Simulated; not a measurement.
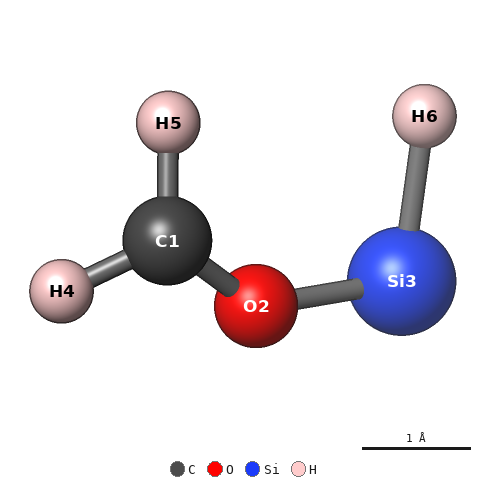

Numbered structure. Charge −1, singlet. The computed structure is the end point of a PBE0-D4/def2-TZVPD optimisation. No frequency run is at hand to confirm it as a minimum.

Question: How are the neighbours of atom 3 arranged?

Answer: Si3 has 2 neighbours (O2 at 1.66, H6 at 1.57 Å); the arrangement is bent.

Question: How are the neighbours of atom 2 arranged?

Answer: O2 has 2 neighbours (C1 at 1.35, Si3 at 1.66 Å); the arrangement is bent.

Time and hardware: the PBE0-D4/def2-TZVPD run behind this (6 atoms in its input) took 22 s of wall time on 2 threads of Arm Neoverse V2. The host was shared with other jobs. The program was a development build.
